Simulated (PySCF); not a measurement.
# Mn···NO: magnetic exchange

Wanted: magnetic exchange for Mn···NO.

Programs: PySCF 2.14.0, with routines of our own; each step states its level. All values are computed. Atoms count from 0.

## Step 1: The starting structure

3 atoms, charge 0, high-spin multiplicity 7; geometry from: GFN2-xTB fragments, placed rigidly.

The system (radical pair): Mn···NO. The radical centres are 2.62 Å apart; the spin sites are atom 0 (5 unpaired) and atoms 1, 2 (1 unpaired).

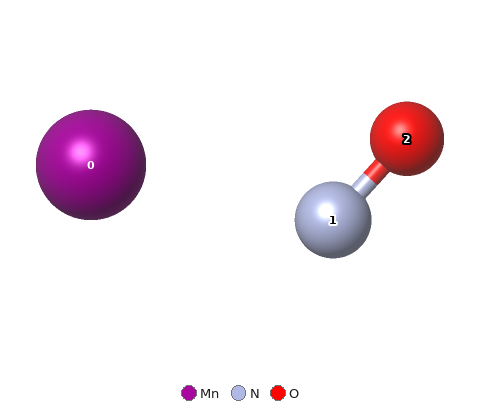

The starting geometry (manganese purple, nitrogen light blue, oxygen red); sticks join atoms by distance alone.

## Step 2: Magnetic exchange: CASSCF and SC-NEVPT2/def2-TZVP (6,6)

Job settings and geometry (Å):

```
{"job": {"kind": "cas", "basis": "def2-TZVP", "active": "magnetic", "zfs": false}, "charge": 0, "high_spin_multiplicity": 7, "spin_sites": [[[0], 5], [[1, 2], 1]]}
Mn    -0.194300     0.000000    -1.952300
N      0.505700     0.000000     0.567700
O     -0.311400    -0.000000     1.384700
```

Level: CASSCF and SC-NEVPT2/def2-TZVP spin states, gas phase.

The run is started by

```sh
$ OMP_NUM_THREADS=1 python exch_run.py task.json out
```

The driver reads the jobs from task.json and runs them one after another.

The log of the run:

```text
start orbitals: natural orbitals of the high-spin HF determinant (not converged)
active space: 6 electrons in 6 orbitals, 17 closed; orbitals optimised for multiplicities 7 5
macro   0  E = -1279.0089736462  dE =  0.000e+00  |g| = 6.091e-02
macro   1  E = -1279.0099190165  dE = -9.454e-04  |g| = 3.174e-02
macro   2  E = -1279.0103670744  dE = -4.481e-04  |g| = 2.998e-02
macro   3  E = -1279.0104592328  dE = -9.216e-05  |g| = 1.804e-02
macro   4  E = -1279.0105281171  dE = -6.888e-05  |g| = 1.305e-02
macro   5  E = -1279.0106203769  dE = -9.226e-05  |g| = 1.211e-02
macro   6  E = -1279.0107200600  dE = -9.968e-05  |g| = 1.714e-02
macro   7  E = -1279.0111470404  dE = -4.270e-04  |g| = 3.075e-02
macro   8  E = -1279.0144499009  dE = -3.303e-03  |g| = 2.479e-01
macro   9  E = -1279.0158799498  dE = -1.430e-03  |g| = 6.208e-01
macro  10  E = -1279.0543463606  dE = -3.847e-02  |g| = 5.231e-01
macro  11  E = -1279.0902492007  dE = -3.590e-02  |g| = 2.257e-01
macro  12  E = -1279.1048996114  dE = -1.465e-02  |g| = 2.355e-01
macro  13  E = -1279.1158168104  dE = -1.092e-02  |g| = 1.191e-01
macro  14  E = -1279.1177990019  dE = -1.982e-03  |g| = 5.324e-02
macro  15  E = -1279.1182704593  dE = -4.715e-04  |g| = 1.729e-02
macro  16  E = -1279.1183156832  dE = -4.522e-05  |g| = 1.141e-02
macro  17  E = -1279.1183292831  dE = -1.360e-05  |g| = 7.540e-03
macro  18  E = -1279.1183350099  dE = -5.727e-06  |g| = 2.793e-03
macro  19  E = -1279.1183365085  dE = -1.499e-06  |g| = 1.539e-03
macro  20  E = -1279.1183368795  dE = -3.710e-07  |g| = 7.175e-04
macro  21  E = -1279.1183371334  dE = -2.539e-07  |g| = 3.791e-04
macro  22  E = -1279.1183371790  dE = -4.554e-08  |g| = 2.563e-04
CASSCF converged, mean energy = -1279.1183371790
2S+1 = 7  root 0  E(CAS) = -1279.11822905  E(NEVPT2) = -1279.87819905  occupations 1.000 1.000 1.000 1.000 1.000 1.000
2S+1 = 5  root 0  E(CAS) = -1279.11844531  E(NEVPT2) = -1279.87871723  occupations 1.056 1.000 1.000 1.000 1.000 0.944
```

Run time: 8.3 s. Hardware: 1 thread of Arm Neoverse V1, shared host; peak memory 0.25 GiB.

From this job:

| quantity | value |
| --- | --- |
| J (CASSCF) | -8 cm⁻¹ |
| J (NEVPT2) | -19 cm⁻¹ |
| low less high spin (NEVPT2) | -0.3 kcal/mol |

Mulliken spin populations of the high-spin state:

| atom | value (e) |
| --- | --- |
| Mn0 | 5.00 |
| N1 | 0.74 |
| O2 | 0.26 |

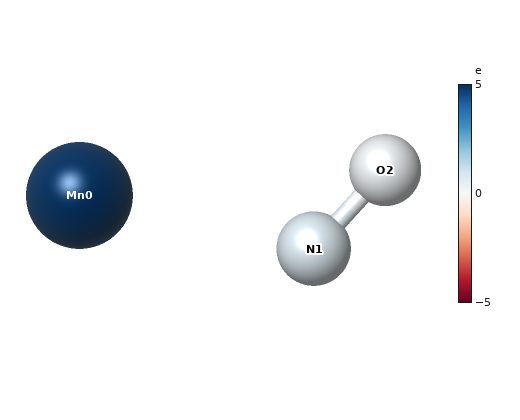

Mulliken spin populations of the high-spin state, as colours on the atoms.

## Step 3: Magnetic exchange: HF/def2-TZVP

Job settings and geometry (Å):

```
{"job": {"kind": "bs", "xc": "HF", "basis": "def2-TZVP", "rks": false}, "charge": 0, "high_spin_multiplicity": 7, "spin_sites": [[[0], 5], [[1, 2], 1]]}
Mn    -0.194300     0.000000    -1.952300
N      0.505700     0.000000     0.567700
O     -0.311400    -0.000000     1.384700
```

With the program's defaults for keys left out, this is: HF/def2-TZVP high-spin and broken-symmetry single points, gas phase.

The log of the run:

```text
high-spin state, multiplicity 7
final grid: 35456 points
cycle   1  E = -1270.5224224821  dE =  6.902e+00  |g| = 3.641e+00  |ddm| = 5.809e+00
cycle   2  E = -1222.5609102819  dE =  4.796e+01  |g| = 1.062e+01  |ddm| = 8.343e+00
cycle   3  E = -1261.7787885013  dE = -3.922e+01  |g| = 6.727e+00  |ddm| = 4.856e+00
cycle   4  E = -1265.2471617274  dE = -3.468e+00  |g| = 5.490e+00  |ddm| = 7.892e-01
cycle   5  E = -1278.4133941165  dE = -1.317e+01  |g| = 1.120e+00  |ddm| = 2.316e+00
cycle   6  E = -1278.8932896893  dE = -4.799e-01  |g| = 5.774e-01  |ddm| = 1.245e+00
cycle   7  E = -1278.9612755656  dE = -6.799e-02  |g| = 3.896e-01  |ddm| = 2.835e-01
cycle   8  E = -1278.9951770368  dE = -3.390e-02  |g| = 2.539e-01  |ddm| = 1.784e-01
cycle   9  E = -1279.0168732540  dE = -2.170e-02  |g| = 9.487e-02  |ddm| = 1.548e-01
cycle  10  E = -1279.0219427355  dE = -5.069e-03  |g| = 1.854e-02  |ddm| = 1.182e-01
[... 15 cycles left out ...]
cycle  26  E = -1279.0230335965  dE =  1.507e-04  |g| = 5.093e-03  |ddm| = 2.861e-02
cycle  27  E = -1279.0231457651  dE = -1.122e-04  |g| = 5.459e-03  |ddm| = 2.228e-02
cycle  28  E = -1279.0235382800  dE = -3.925e-04  |g| = 5.180e-03  |ddm| = 7.219e-02
cycle  29  E = -1279.0230834326  dE =  4.548e-04  |g| = 6.059e-03  |ddm| = 8.370e-02
cycle  30  E = -1279.0231218149  dE = -3.838e-05  |g| = 5.908e-03  |ddm| = 8.236e-03
cycle  31  E = -1279.0230837830  dE =  3.803e-05  |g| = 5.538e-03  |ddm| = 7.759e-03
cycle  32  E = -1279.0230792800  dE =  4.503e-06  |g| = 4.098e-03  |ddm| = 9.682e-03
cycle  33  E = -1279.0230105646  dE =  6.872e-05  |g| = 4.810e-03  |ddm| = 1.727e-02
cycle  34  E = -1279.0229984422  dE =  1.212e-05  |g| = 4.791e-03  |ddm| = 1.098e-02
cycle  35  E = -1279.0227477596  dE =  2.507e-04  |g| = 5.598e-03  |ddm| = 4.537e-02
SCF not converged, last energy = -1279.0227477596
restart with level shift 0.3
final grid: 35456 points
cycle   1  E = -1279.0227857908  dE = -3.803e-05  |g| = 4.282e-03  |ddm| = 6.580e-03
cycle   2  E = -1279.0228193872  dE = -3.360e-05  |g| = 4.009e-03  |ddm| = 5.681e-03
cycle   3  E = -1279.0228435787  dE = -2.419e-05  |g| = 3.602e-03  |ddm| = 4.185e-03
cycle   4  E = -1279.0229742301  dE = -1.307e-04  |g| = 3.433e-03  |ddm| = 2.318e-02
cycle   5  E = -1279.0230751253  dE = -1.009e-04  |g| = 3.169e-03  |ddm| = 1.922e-02
cycle   6  E = -1279.0231146812  dE = -3.956e-05  |g| = 3.046e-03  |ddm| = 8.474e-03
cycle   7  E = -1279.0231452732  dE = -3.059e-05  |g| = 3.245e-03  |ddm| = 6.638e-03
cycle   8  E = -1279.0231482584  dE = -2.985e-06  |g| = 3.841e-03  |ddm| = 1.717e-03
cycle   9  E = -1279.0231043447  dE =  4.391e-05  |g| = 5.067e-03  |ddm| = 7.938e-03
cycle  10  E = -1279.0230850619  dE =  1.928e-05  |g| = 4.645e-03  |ddm| = 4.688e-03
...
cycle  60  E = -1279.0232113334  dE = -3.634e-06  |g| = 3.168e-03  |ddm| = 2.363e-03
cycle  61  E = -1279.0231976347  dE =  1.370e-05  |g| = 3.543e-03  |ddm| = 2.565e-03
cycle  62  E = -1279.0231966648  dE =  9.698e-07  |g| = 3.463e-03  |ddm| = 1.370e-03
cycle  63  E = -1279.0231694154  dE =  2.725e-05  |g| = 3.750e-03  |ddm| = 5.426e-03
cycle  64  E = -1279.0232219045  dE = -5.249e-05  |g| = 3.008e-03  |ddm| = 1.028e-02
cycle  65  E = -1279.0232565457  dE = -3.464e-05  |g| = 3.002e-03  |ddm| = 7.022e-03
cycle  66  E = -1279.0231627815  dE =  9.376e-05  |g| = 5.131e-03  |ddm| = 1.732e-02
cycle  67  E = -1279.0231710527  dE = -8.271e-06  |g| = 3.428e-03  |ddm| = 2.552e-03
cycle  68  E = -1279.0232255797  dE = -5.453e-05  |g| = 2.872e-03  |ddm| = 1.236e-02
cycle  69  E = -1279.0232383960  dE = -1.282e-05  |g| = 3.019e-03  |ddm| = 4.198e-03
cycle  70  E = -1279.0232695546  dE = -3.116e-05  |g| = 2.899e-03  |ddm| = 8.138e-03
SCF not converged, last energy = -1279.0232695546

broken-symmetry state, M_S = 2, start: spins of the second site flipped
final grid: 35456 points
cycle   1  E = -1279.0198487048  dE = -1.233e-02  |g| = 4.544e-02  |ddm| = 9.749e-02
cycle   2  E = -1279.0217951873  dE = -1.946e-03  |g| = 2.313e-02  |ddm| = 4.384e-02
cycle   3  E = -1279.0225509163  dE = -7.557e-04  |g| = 1.921e-02  |ddm| = 3.381e-02
cycle   4  E = -1279.0229396425  dE = -3.887e-04  |g| = 9.597e-03  |ddm| = 2.061e-02
cycle   5  E = -1279.0234673334  dE = -5.277e-04  |g| = 7.996e-03  |ddm| = 4.151e-02
cycle   6  E = -1279.0237804001  dE = -3.131e-04  |g| = 7.754e-03  |ddm| = 2.935e-02
cycle   7  E = -1279.0240892873  dE = -3.089e-04  |g| = 8.264e-03  |ddm| = 2.924e-02
cycle   8  E = -1279.0235610839  dE =  5.282e-04  |g| = 8.554e-03  |ddm| = 5.146e-02
cycle   9  E = -1279.0231366110  dE =  4.245e-04  |g| = 9.661e-03  |ddm| = 4.431e-02
cycle  10  E = -1279.0235016569  dE = -3.650e-04  |g| = 1.052e-02  |ddm| = 4.212e-02
[... 15 cycles left out ...]
cycle  26  E = -1279.0238343768  dE =  7.916e-05  |g| = 2.234e-02  |ddm| = 1.497e-02
cycle  27  E = -1279.0232277754  dE =  6.066e-04  |g| = 1.952e-02  |ddm| = 7.535e-02
cycle  28  E = -1279.0219338617  dE =  1.294e-03  |g| = 2.834e-02  |ddm| = 1.395e-01
cycle  29  E = -1279.0248778602  dE = -2.944e-03  |g| = 2.674e-02  |ddm| = 3.087e-01
cycle  30  E = -1279.0250863830  dE = -2.085e-04  |g| = 2.680e-02  |ddm| = 1.314e-02
cycle  31  E = -1279.0243446546  dE =  7.417e-04  |g| = 2.301e-02  |ddm| = 5.668e-02
cycle  32  E = -1279.0257026670  dE = -1.358e-03  |g| = 3.216e-02  |ddm| = 1.034e-01
cycle  33  E = -1279.0242933527  dE =  1.409e-03  |g| = 2.624e-02  |ddm| = 1.012e-01
cycle  34  E = -1279.0241987367  dE =  9.462e-05  |g| = 2.732e-02  |ddm| = 8.969e-03
cycle  35  E = -1279.0241639469  dE =  3.479e-05  |g| = 2.713e-02  |ddm| = 1.407e-02
SCF not converged, last energy = -1279.0241639469
restart with level shift 0.3
final grid: 35456 points
cycle   1  E = -1279.0184069263  dE = -1.089e-02  |g| = 5.434e-02  |ddm| = 7.278e-02
cycle   2  E = -1279.0207815352  dE = -2.375e-03  |g| = 2.823e-02  |ddm| = 3.907e-02
cycle   3  E = -1279.0218866134  dE = -1.105e-03  |g| = 1.825e-02  |ddm| = 3.229e-02
cycle   4  E = -1279.0223631416  dE = -4.765e-04  |g| = 1.177e-02  |ddm| = 1.960e-02
cycle   5  E = -1279.0228333907  dE = -4.702e-04  |g| = 8.022e-03  |ddm| = 2.529e-02
cycle   6  E = -1279.0231199425  dE = -2.866e-04  |g| = 6.688e-03  |ddm| = 1.986e-02
cycle   7  E = -1279.0233678280  dE = -2.479e-04  |g| = 5.989e-03  |ddm| = 2.049e-02
cycle   8  E = -1279.0235817693  dE = -2.139e-04  |g| = 5.592e-03  |ddm| = 1.980e-02
cycle   9  E = -1279.0237762092  dE = -1.944e-04  |g| = 5.549e-03  |ddm| = 1.914e-02
cycle  10  E = -1279.0238343114  dE = -5.810e-05  |g| = 6.297e-03  |ddm| = 7.141e-03
...
cycle  60  E = -1279.0234354020  dE = -1.289e-04  |g| = 4.622e-03  |ddm| = 1.701e-02
cycle  61  E = -1279.0235501985  dE = -1.148e-04  |g| = 4.685e-03  |ddm| = 1.432e-02
cycle  62  E = -1279.0235383145  dE =  1.188e-05  |g| = 5.948e-03  |ddm| = 3.786e-03
cycle  63  E = -1279.0235540967  dE = -1.578e-05  |g| = 5.886e-03  |ddm| = 2.479e-03
cycle  64  E = -1279.0234914426  dE =  6.265e-05  |g| = 6.965e-03  |ddm| = 7.712e-03
cycle  65  E = -1279.0235093004  dE = -1.786e-05  |g| = 5.776e-03  |ddm| = 2.322e-03
cycle  66  E = -1279.0234854578  dE =  2.384e-05  |g| = 5.890e-03  |ddm| = 3.736e-03
cycle  67  E = -1279.0234541137  dE =  3.134e-05  |g| = 6.012e-03  |ddm| = 5.700e-03
cycle  68  E = -1279.0232763617  dE =  1.778e-04  |g| = 8.086e-03  |ddm| = 2.274e-02
cycle  69  E = -1279.0233643675  dE = -8.801e-05  |g| = 4.986e-03  |ddm| = 1.031e-02
cycle  70  E = -1279.0233616219  dE =  2.746e-06  |g| = 5.193e-03  |ddm| = 6.304e-03
SCF not converged, last energy = -1279.0233616219

<S^2> high spin = 12.0825, broken symmetry = 7.0770
E(HS) - E(BS) = 20.21 cm-1
J_noodleman = -4.04 cm-1
J_unprojected = -3.37 cm-1
J_yamaguchi = -4.04 cm-1
```

It took 6.2 s on 1 thread of Arm Neoverse V1, shared host; peak memory 0.26 GiB.

Diagnosis: the SCF of the high-spin and the broken-symmetry state did not converge, so J is no result here.

(Continued in part 2 of 2.)
